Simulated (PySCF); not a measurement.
System: C2H13B2NSi2 (SMILES BN([SiH2][SiH3])B(C)C).

The calculation's input:

```
{"job": {"kind": "nmr", "xc": "CAM-B3LYP", "basis": "pcSseg-1", "solvent": "chloroform", "pop": false}, "charge": 0, "multiplicity": 1}
B     -0.401026    -2.374486     0.446068
N      0.044511    -1.089284     0.117361
Si     1.743208    -0.654919     0.008481
Si     2.088046     1.572853     0.507551
B     -0.944987    -0.073906    -0.207121
C     -1.420783     0.951508     0.897589
C     -1.527050    -0.006843    -1.675836
H     -1.552551    -2.608431     0.439960
H      0.378930    -3.199662     0.736748
H      2.164068    -0.983802    -1.371987
H      2.451598    -1.579583     0.904123
H      1.848854     1.954484     1.904822
H      1.291550     2.507468    -0.298329
H      3.488633     1.922757     0.243572
H     -0.790849     0.965983     1.784174
H     -2.424883     0.678428     1.223806
H     -1.494264     1.967316     0.513637
H     -2.470832     0.528259    -1.748699
H     -1.658353    -0.995178    -2.111640
H     -0.813819     0.517038    -2.314279
```

Command:

```sh
OMP_NUM_THREADS=1 python ens_run.py task.json out
```

Geometry: GFN2-xTB; a saddle point, not a minimum.

Level of theory: CAM-B3LYP/pcSseg-1, SCF density, in a chloroform solvent model, non-relativistic (PySCF 2.14.0).

What will maps of the electron density and electron localisation function show?

Answer. B–N (1.40 Å): ρ at the midpoint is about 1.9 e/Å³; the ELF peaks at about 0.90 between the atoms (a polar covalent bond).
Si–N (1.76 Å): ρ is about 1 e/Å³ halfway; the ELF peaks at about 0.90 between the atoms; a shared but strongly polarised pair.
B–N (1.45 Å): ρ is about 1.8 e/Å³ halfway; the ELF peaks at about 0.95 between the atoms; a shared but strongly polarised pair.

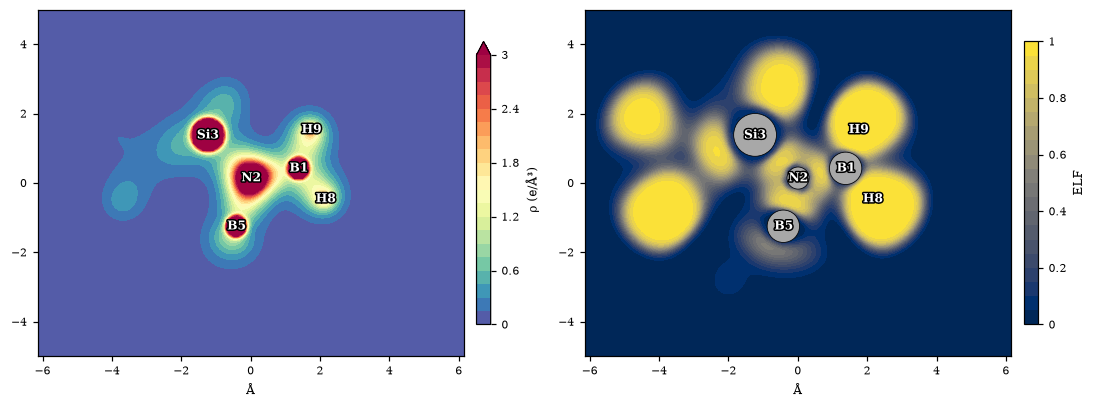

Computed electron density and electron localisation function on the plane of atoms B1, N2 and Si3, in this order. Grey discs cover the atomic cores in the ELF map. 

Timing: the CAM-B3LYP/pcSseg-1 NMR shielding run behind this (20 atoms in its input) took 53 s of wall time on one thread of Intel Xeon Platinum 8488C, with a peak memory of 1.1 GiB. The host was shared with other jobs.
